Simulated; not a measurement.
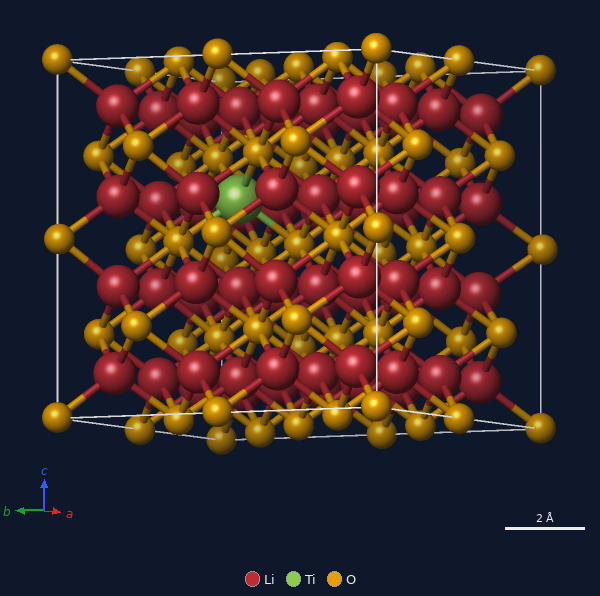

*The structure as given in the input (ball-and-stick view of the cell of the calculation, seen at an oblique angle).*

## Run report: Li63TiO32 (charge −1), geometry relaxation (part 1 of 3)

System: Li63TiO32 (defect cell, 96 atoms in the cell, total charge −1).
Method: DFT, PBEsol, PAW, plane waves.

**Input**
```yaml
crystal:
  lattice:
    - [9.159774, 0.000000, 0.000000]
    - [0.000000, 9.159774, 0.000000]
    - [0.000000, 0.000000, 9.159774]
  atoms:
    - { symbol: Li, position: [0.372799, 0.127510, 0.124243] }
    - { symbol: Li, position: [0.372401, 0.127657, 0.625553] }
    - { symbol: Li, position: [0.379310, 0.624940, 0.123409] }
    - { symbol: Li, position: [0.873926, 0.125804, 0.126135] }
    - { symbol: Li, position: [0.872314, 0.123722, 0.624070] }
    - { symbol: Li, position: [0.875511, 0.626664, 0.125284] }
    - { symbol: Li, position: [0.879125, 0.623731, 0.624790] }
    - { symbol: Li, position: [0.126022, 0.375038, 0.126272] }
    - { symbol: Li, position: [0.124450, 0.376867, 0.628007] }
    - { symbol: Li, position: [0.118335, 0.881311, 0.128507] }
    - { symbol: Li, position: [0.128656, 0.876488, 0.623506] }
    - { symbol: Li, position: [0.626492, 0.371928, 0.124152] }
    - { symbol: Li, position: [0.620742, 0.375886, 0.625428] }
    - { symbol: Li, position: [0.624159, 0.874574, 0.121310] }
    - { symbol: Li, position: [0.626824, 0.874947, 0.628045] }
    - { symbol: Li, position: [0.124977, 0.118812, 0.375098] }
    - { symbol: Li, position: [0.121819, 0.120651, 0.877441] }
    - { symbol: Li, position: [0.123826, 0.629199, 0.375492] }
    - { symbol: Li, position: [0.123979, 0.623469, 0.876220] }
    - { symbol: Li, position: [0.623635, 0.124683, 0.373297] }
    - { symbol: Li, position: [0.624164, 0.125927, 0.872235] }
    - { symbol: Li, position: [0.620628, 0.625250, 0.376618] }
    - { symbol: Li, position: [0.625618, 0.621977, 0.877157] }
    - { symbol: Li, position: [0.125604, 0.127290, 0.125814] }
    - { symbol: Li, position: [0.127249, 0.123326, 0.626853] }
    - { symbol: Li, position: [0.129778, 0.625516, 0.125571] }
    - { symbol: Li, position: [0.125626, 0.624744, 0.624167] }
    - { symbol: Li, position: [0.626304, 0.124194, 0.127134] }
    - { symbol: Li, position: [0.626942, 0.124259, 0.626764] }
    - { symbol: Li, position: [0.624788, 0.624968, 0.126398] }
    - { symbol: Li, position: [0.622471, 0.626216, 0.621490] }
    - { symbol: Li, position: [0.376514, 0.373705, 0.373377] }
    - { symbol: Li, position: [0.371968, 0.375653, 0.877912] }
    - { symbol: Li, position: [0.374295, 0.874609, 0.377862] }
    - { symbol: Li, position: [0.375021, 0.872849, 0.873879] }
    - { symbol: Li, position: [0.878152, 0.376667, 0.376308] }
    - { symbol: Li, position: [0.872948, 0.377638, 0.874941] }
    - { symbol: Li, position: [0.874737, 0.876989, 0.378514] }
    - { symbol: Li, position: [0.879032, 0.874843, 0.871436] }
    - { symbol: Li, position: [0.373267, 0.376770, 0.127840] }
    - { symbol: Li, position: [0.377345, 0.375249, 0.624786] }
    - { symbol: Li, position: [0.370414, 0.872499, 0.128447] }
    - { symbol: Li, position: [0.375353, 0.874268, 0.621840] }
    - { symbol: Li, position: [0.875683, 0.375457, 0.125401] }
    - { symbol: Li, position: [0.876959, 0.376653, 0.625887] }
    - { symbol: Li, position: [0.871360, 0.874104, 0.126881] }
    - { symbol: Li, position: [0.879002, 0.873383, 0.628779] }
    - { symbol: Li, position: [0.374518, 0.126081, 0.377250] }
    - { symbol: Li, position: [0.368682, 0.127771, 0.872542] }
    - { symbol: Li, position: [0.382076, 0.625190, 0.375068] }
    - { symbol: Li, position: [0.378083, 0.623410, 0.877175] }
    - { symbol: Li, position: [0.873043, 0.127667, 0.374740] }
    - { symbol: Li, position: [0.874276, 0.121331, 0.872579] }
    - { symbol: Li, position: [0.876818, 0.627855, 0.376751] }
    - { symbol: Li, position: [0.874348, 0.625758, 0.876597] }
    - { symbol: Li, position: [0.125806, 0.379592, 0.371095] }
    - { symbol: Li, position: [0.126529, 0.370941, 0.873884] }
    - { symbol: Li, position: [0.123857, 0.873230, 0.371923] }
    - { symbol: Li, position: [0.125931, 0.876130, 0.876281] }
    - { symbol: Li, position: [0.628412, 0.373333, 0.373270] }
    - { symbol: Li, position: [0.621687, 0.375363, 0.874545] }
    - { symbol: Li, position: [0.623647, 0.876095, 0.375823] }
    - { symbol: Li, position: [0.623056, 0.875859, 0.876018] }
    - { symbol: Ti, position: [0.375972, 0.625330, 0.623073] }
    - { symbol: O, position: [0.000085, 0.000609, 0.002313] }
    - { symbol: O, position: [0.004450, 0.996621, 0.500955] }
    - { symbol: O, position: [0.999559, 0.497606, 0.002407] }
    - { symbol: O, position: [0.001010, 0.501288, 0.504518] }
    - { symbol: O, position: [0.500692, 0.999406, 0.998605] }
    - { symbol: O, position: [0.503173, 0.997625, 0.502069] }
    - { symbol: O, position: [0.501354, 0.502006, 0.996188] }
    - { symbol: O, position: [0.500427, 0.500047, 0.499525] }
    - { symbol: O, position: [0.246622, 0.249368, 0.000372] }
    - { symbol: O, position: [0.249509, 0.247346, 0.500980] }
    - { symbol: O, position: [0.247453, 0.746950, 0.003292] }
    - { symbol: O, position: [0.251745, 0.750333, 0.501676] }
    - { symbol: O, position: [0.750364, 0.248650, 0.001750] }
    - { symbol: O, position: [0.749623, 0.245223, 0.499666] }
    - { symbol: O, position: [0.746297, 0.748953, 0.998492] }
    - { symbol: O, position: [0.749815, 0.748730, 0.499525] }
    - { symbol: O, position: [0.250761, 0.998574, 0.250352] }
    - { symbol: O, position: [0.248998, 0.999584, 0.747821] }
    - { symbol: O, position: [0.246750, 0.497814, 0.249003] }
    - { symbol: O, position: [0.253841, 0.501888, 0.743851] }
    - { symbol: O, position: [0.748823, 0.993932, 0.252658] }
    - { symbol: O, position: [0.750274, 0.999670, 0.748020] }
    - { symbol: O, position: [0.750120, 0.504416, 0.249293] }
    - { symbol: O, position: [0.751000, 0.500986, 0.750079] }
    - { symbol: O, position: [0.999433, 0.249474, 0.251410] }
    - { symbol: O, position: [0.998410, 0.252236, 0.750406] }
    - { symbol: O, position: [0.999184, 0.751930, 0.250004] }
    - { symbol: O, position: [0.001285, 0.748039, 0.753340] }
    - { symbol: O, position: [0.501964, 0.252769, 0.245583] }
    - { symbol: O, position: [0.501427, 0.252047, 0.748620] }
    - { symbol: O, position: [0.500009, 0.750261, 0.246019] }
    - { symbol: O, position: [0.498226, 0.754086, 0.748333] }
  symmetry: { detect: false }
kpoints:
  mp_grid: { grid: [1, 1, 1], shift: [0.25, 0.25, 0.25] }
hamiltonian:
  xc: pbesol
total_charge: -1
scf:
  occupations: { method: fermi_dirac, width: 0.01 }
relax:
  f_tol: 0.03
  max_steps: 80
  escape_saddle: false
  adjacent_minimum: "off"
output:
  forces: true
  eigenvalues: true
  populations: true
  charged_corrections: { epsilon: 8.1 }
```

Machine: 8 threads of Intel Xeon, 16 GiB of memory available, shared host.

Run as:
```bash
dft run in.yaml --threads 8 --pin off --max-ram 15200MiB --runs-dir r --events-out ev --progress --plain
```

**The program's output**
```
Pseudopotentials: kind: paw
Functional definition: PBEsol
  exchange = pbesol_x
  correlation = pbesol_c
Crystal: 96 atoms, lattice volume = 768.518 Å³
Basis set: ecut = 420 eV, 15155 PW (Γ), exchange–correlation on 128×128×128 points (8 copies of the dense FFT grid, shifted against one another)
Bands: 293, of which v1, the nominal top of the filled ones, is band 197 counted from 1 (196 counted from 0)
Symmetry: 1 space group operations
k-points: 1
Non-local potential: Li, projectors of the file, l = 0: 3, l = 1: 2, l = 2: 1
Non-local potential: Ti, projectors of the file, l = 0: 3, l = 1: 2, l = 2: 3, l = 3: 1
Non-local potential: O, projectors of the file, l = 0: 2, l = 1: 2, l = 2: 1
PAW form: soft (Blöchl's): semilocal exchange-correlation on the pseudo side does not see the compensation charge
PAW frozen core: Ti, regenerated for the run's functional, and the local potential with it (the file was generated under x = pbe(κ = 0.804, μ = 0.2195149727645171), c = pbe(β = 0.06672455060314922))
PAW frozen core: O, regenerated for the run's functional, and the local potential with it (the file was generated under x = pbe(κ = 0.804, μ = 0.2195149727645171), c = pbe(β = 0.06672455060314922))
PAW one-centre angular grid: Li, 110 points (default); XC on 64 Gauss nodes
PAW one-centre angular grid: Ti, 590 points (default); XC on 64 Gauss nodes
PAW one-centre angular grid: O, 110 points (default); XC on 64 Gauss nodes
Initial density: superposition of atomic densities (neutral atoms scaled as one to the charged cell's electrons: chi_scale 0, normalization atom), corrected by the library's trained network
Initial wavefunctions: pseudopotential atomic-orbital guess
Functional: x = pbesol(κ = 0.804, μ = 0.12345679012345678), c = pbesol(β = 0.046)
SCF iter   1: F=—  HF=-33294.429052 eV  |F-HF|=—  |Δ(HF+E_count)|=         —  Δρ=4.23e-2  dr2=2.66e1  ethr=1.77e-3  ⟨swp⟩=5.0  Hψ=1180  notcnv=0  defer=64
preconditioner: auto → Resta (q_TF=auto, 2.441 Å⁻¹)  ε∞=3.1  [insulator: Δε(μ)=0.163 eV  Ē_g=14.762 eV  σ=0.010 eV  W_gap=1.00  n_scr=178 (ndim 8)  ℏωp=21.6 eV  f_vac=0.000  D(μ)=0.15/eV (n_scr^D=0)  ε∞_Penn≈3.1]
SCF iter   2: F=—  HF=-33292.698029 eV  |F-HF|=—  |Δ(HF+E_count)|=    1.73e0  Δρ=2.36e-2  dr2=4.19e0  ethr=1.77e-3  ⟨swp⟩=3.0  Hψ=478  notcnv=0  defer=88
SCF iter   3: F=—  HF=-33292.281779 eV  |F-HF|=—  |Δ(HF+E_count)|=   4.16e-1  Δρ=1.54e-2  dr2=1.99e0  ethr=1.06e-3  ⟨swp⟩=2.0  Hψ=343  notcnv=0  defer=89
SCF iter   4: F=—  HF=-33292.368181 eV  |F-HF|=—  |Δ(HF+E_count)|=   8.64e-2  Δρ=1.49e-2  dr2=2.16e0  ethr=5.05e-4  ⟨swp⟩=2.0  Hψ=408  notcnv=0  defer=89
SCF iter   5: F=—  HF=-33292.167551 eV  |F-HF|=—  |Δ(HF+E_count)|=   2.01e-1  Δρ=1.22e-2  dr2=1.46e0  ethr=5.05e-4  ⟨swp⟩=2.0  Hψ=342  notcnv=0  defer=89
SCF iter   6: F=—  HF=-33292.098512 eV  |F-HF|=—  |Δ(HF+E_count)|=   6.90e-2  Δρ=6.63e-3  dr2=5.01e-1  ethr=3.71e-4  ⟨swp⟩=2.0  Hψ=213  notcnv=0  defer=89
SCF iter   7: F=—  HF=-33292.075218 eV  |F-HF|=—  |Δ(HF+E_count)|=   2.33e-2  Δρ=6.47e-3  dr2=3.18e-1  ethr=1.27e-4  ⟨swp⟩=2.0  Hψ=213  notcnv=0  defer=89
SCF iter   8: F=—  HF=-33292.063969 eV  |F-HF|=—  |Δ(HF+E_count)|=   1.12e-2  Δρ=2.84e-3  dr2=8.78e-2  ethr=8.07e-5  ⟨swp⟩=2.0  Hψ=213  notcnv=0  defer=89
SCF iter   9: F=—  HF=-33292.067439 eV  |F-HF|=—  |Δ(HF+E_count)|=   3.47e-3  Δρ=3.84e-3  dr2=1.73e-1  ethr=2.23e-5  ⟨swp⟩=2.0  Hψ=342  notcnv=0  defer=89
SCF iter  10: F=—  HF=-33292.063110 eV  |F-HF|=—  |Δ(HF+E_count)|=   4.33e-3  Δρ=2.56e-3  dr2=8.04e-2  ethr=2.23e-5  ⟨swp⟩=2.0  Hψ=210  notcnv=0  defer=89
SCF iter  11: F=—  HF=-33292.060321 eV  |F-HF|=—  |Δ(HF+E_count)|=   2.79e-3  Δρ=1.30e-3  dr2=1.78e-2  ethr=2.04e-5  ⟨swp⟩=2.0  Hψ=205  notcnv=0  defer=89
SCF iter  12: F=—  HF=-33292.059947 eV  |F-HF|=—  |Δ(HF+E_count)|=   3.74e-4  Δρ=3.25e-4  dr2=1.18e-3  ethr=4.52e-6  ⟨swp⟩=1.0  Hψ=293  notcnv=0  defer=89
SCF iter  13: F=—  HF=-33292.059914 eV  |F-HF|=—  |Δ(HF+E_count)|=   3.27e-5  Δρ=2.66e-4  dr2=7.66e-4  ethr=2.99e-7  ⟨swp⟩=2.0  Hψ=209  notcnv=0  defer=89
SCF iter  14: F=—  HF=-33292.059898 eV  |F-HF|=—  |Δ(HF+E_count)|=   1.64e-5  Δρ=1.68e-4  dr2=3.21e-4  ethr=1.95e-7  ⟨swp⟩=1.0  Hψ=204  notcnv=0  defer=89
SCF iter  15: F=—  HF=-33292.059887 eV  |F-HF|=—  |Δ(HF+E_count)|=   1.10e-5  Δρ=7.27e-5  dr2=5.46e-5  ethr=8.15e-8  ⟨swp⟩=2.0  Hψ=205  notcnv=0  defer=89
SCF iter  16: F=-33292.059883 eV  HF=-33292.059884 eV  |F-HF|=1.74e-6  |Δ(HF+E_count)|=   2.18e-6  Δρ=1.82e-5  dr2=3.01e-6  ethr=5.71e-9  ⟨swp⟩=17.0  Hψ=2118  notcnv=0
SCF 1 converged in 16 iterations: F = -33292.059883 eV  dr2 = 3.01e-6
  greatest PAW one-centre occupation: 1.000 electrons in one spin orbital (limit 2), on the Li atom at site 42 (counted from 0), in its partial waves of l = 0
relax step   1: F+E_penalty+E_count = -33292.05988274 eV  Δ(F+E_penalty+E_count) = +0.000e0 eV  max|allowed force component| = 1.335e0 eV/Å  Δτ_max = 0.0000 Å  (16 SCF iters, dr2 threshold 2.25e-5 eV, accepted)
Initial density: handed on by an earlier stage of this run
Initial wavefunctions: those handed on with the density
iter 1 solved again at ethr=1.81e-4 eV; its pass at ethr=3.10e-3 eV (dr2=7.11e-1 eV) is discarded
SCF iter   1: F=—  HF=-33292.812155 eV  |F-HF|=—  |Δ(HF+E_count)|=         —  Δρ=7.77e-3  dr2=7.15e-1  ethr=1.81e-4  ⟨swp⟩=1.0  Hψ=788  notcnv=0  defer=88
preconditioner: auto → Resta (q_TF=auto, 2.441 Å⁻¹)  ε∞=3.1  [insulator: Δε(μ)=0.025 eV  Ē_g=14.851 eV  σ=0.010 eV  W_gap=0.55  n_scr=178 (ndim 8)  ℏωp=21.6 eV  f_vac=0.000  D(μ)=72.12/eV (n_scr^D=924)  ε∞_Penn≈3.1]
relax step   2: F+E_penalty+E_count = -33292.77040747 eV  Δ(F+E_penalty+E_count) = -7.105e-1 eV  max|allowed force component| = 9.003e-1 eV/Å  Δτ_max = 0.0568 Å  (9 SCF iters, dr2 threshold 1.00e-4 eV, accepted)
preconditioner: auto → Resta (q_TF=auto, 2.441 Å⁻¹)  ε∞=3.1  [insulator: Δε(μ)=0.178 eV  Ē_g=14.828 eV  σ=0.010 eV  W_gap=1.00  n_scr=178 (ndim 8)  ℏωp=21.6 eV  f_vac=0.000  D(μ)=0.06/eV (n_scr^D=0)  ε∞_Penn≈3.1]
relax step   3: F+E_penalty+E_count = -33293.43423314 eV  Δ(F+E_penalty+E_count) = -6.638e-1 eV  max|allowed force component| = 1.119e0 eV/Å  Δτ_max = 0.2000 Å  (12 SCF iters, dr2 threshold 5.07e-5 eV, accepted)
preconditioner: auto → Resta (q_TF=auto, 2.441 Å⁻¹)  ε∞=3.1  [insulator: Δε(μ)=0.295 eV  Ē_g=14.823 eV  σ=0.010 eV  W_gap=1.00  n_scr=178 (ndim 8)  ℏωp=21.6 eV  f_vac=0.000  D(μ)=0.00/eV (n_scr^D=0)  ε∞_Penn≈3.1]
relax step   4: F+E_penalty+E_count = -33293.71972751 eV  Δ(F+E_penalty+E_count) = -2.855e-1 eV  max|allowed force component| = 6.425e-1 eV/Å  Δτ_max = 0.2000 Å  (11 SCF iters, dr2 threshold 1.00e-4 eV, accepted)
preconditioner: auto → Resta (q_TF=auto, 2.441 Å⁻¹)  ε∞=3.1  [insulator: Δε(μ)=0.437 eV  Ē_g=14.816 eV  σ=0.010 eV  W_gap=1.00  n_scr=178 (ndim 8)  ℏωp=21.6 eV  f_vac=0.000  D(μ)=0.00/eV (n_scr^D=0)  ε∞_Penn≈3.1]
relax step   5: F+E_penalty+E_count = -33293.99012262 eV  Δ(F+E_penalty+E_count) = -2.704e-1 eV  max|allowed force component| = 7.249e-1 eV/Å  Δτ_max = 0.1948 Å  (7 SCF iters, dr2 threshold 1.00e-4 eV, accepted)
preconditioner: auto → Resta (q_TF=auto, 2.441 Å⁻¹)  ε∞=3.1  [insulator: Δε(μ)=0.394 eV  Ē_g=14.810 eV  σ=0.010 eV  W_gap=1.00  n_scr=178 (ndim 8)  ℏωp=21.6 eV  f_vac=0.000  D(μ)=0.00/eV (n_scr^D=0)  ε∞_Penn≈3.1]
relax step   6: F+E_penalty+E_count = -33293.99688082 eV  Δ(F+E_penalty+E_count) = -6.758e-3 eV  max|allowed force component| = 1.353e0 eV/Å  Δτ_max = 0.1539 Å  (6 SCF iters, dr2 threshold 1.00e-4 eV, accepted)
preconditioner: auto → Resta (q_TF=auto, 2.441 Å⁻¹)  ε∞=3.1  [insulator: Δε(μ)=0.316 eV  Ē_g=14.810 eV  σ=0.010 eV  W_gap=1.00  n_scr=178 (ndim 8)  ℏωp=21.6 eV  f_vac=0.000  D(μ)=0.00/eV (n_scr^D=0)  ε∞_Penn≈3.1]
relax step   7: F+E_penalty+E_count = -33294.19286440 eV  Δ(F+E_penalty+E_count) = -1.960e-1 eV  max|allowed force component| = 4.730e-1 eV/Å  Δτ_max = 0.1296 Å  (6 SCF iters, dr2 threshold 1.00e-4 eV, accepted)
preconditioner: auto → Resta (q_TF=auto, 2.441 Å⁻¹)  ε∞=3.1  [insulator: Δε(μ)=0.461 eV  Ē_g=14.797 eV  σ=0.010 eV  W_gap=1.00  n_scr=178 (ndim 8)  ℏωp=21.6 eV  f_vac=0.000  D(μ)=0.00/eV (n_scr^D=0)  ε∞_Penn≈3.1]
relax step   8: F+E_penalty+E_count = -33294.07280516 eV  Δ(F+E_penalty+E_count) = +1.201e-1 eV  max|allowed force component| = 1.168e0 eV/Å  Δτ_max = 0.2000 Å  (7 SCF iters, dr2 threshold 2.74e-5 eV, rejected (line search))
preconditioner: auto → Resta (q_TF=auto, 2.441 Å⁻¹)  ε∞=3.1  [insulator: Δε(μ)=0.398 eV  Ē_g=14.804 eV  σ=0.010 eV  W_gap=1.00  n_scr=178 (ndim 8)  ℏωp=21.6 eV  f_vac=0.000  D(μ)=0.00/eV (n_scr^D=0)  ε∞_Penn≈3.1]
relax step   9: F+E_penalty+E_count = -33294.28174346 eV  Δ(F+E_penalty+E_count) = -8.888e-2 eV  max|allowed force component| = 2.082e-1 eV/Å  Δτ_max = 0.0723 Å  (9 SCF iters, accepted)
preconditioner: auto → Resta (q_TF=auto, 2.441 Å⁻¹)  ε∞=3.1  [insulator: Δε(μ)=0.442 eV  Ē_g=14.815 eV  σ=0.010 eV  W_gap=1.00  n_scr=178 (ndim 8)  ℏωp=21.6 eV  f_vac=0.000  D(μ)=0.00/eV (n_scr^D=0)  ε∞_Penn≈3.1]
```
